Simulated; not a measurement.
# How the Al(100) surface relaxes

A slab of four planes of Al, cut to show its Al(100) face. The atoms were relaxed with PBE. Deeper planes are drawn paler.

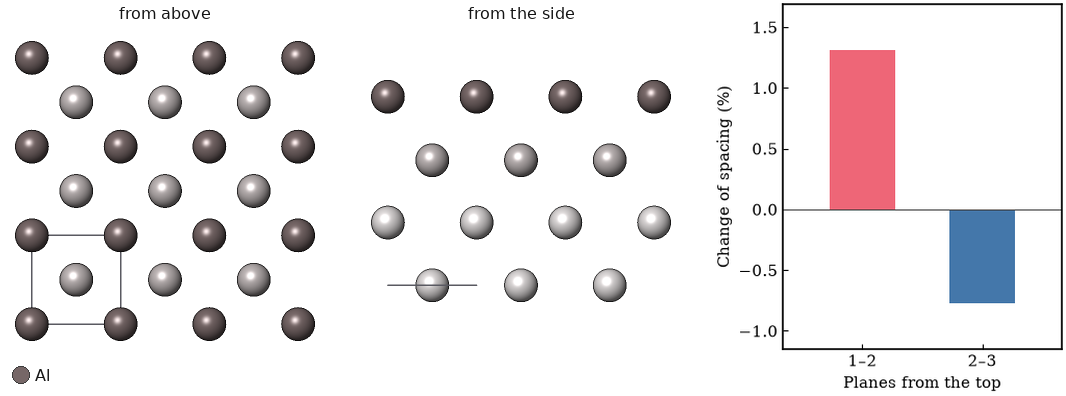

Before relaxing, all planes stood 2.025 Å apart, as in the crystal. The two lowest planes were held in place. The outermost spacing grows to 2.052 Å, by 1.3 %, and the one below it shrinks by 0.8 %. A surface atom has eight nearest neighbours, an atom inside the crystal twelve. The slab is thin and keeps the crystal's measured lattice constant in the plane, not the one that PBE would give, so the percentages describe this slab better than a thick crystal.

Cost of the run (relaxation of atoms, PBE, Al, 4 atoms, k-mesh 12×12×1, cutoff 420 eV): 11 s of wall time on 2 threads of Arm Neoverse N1, shared host.
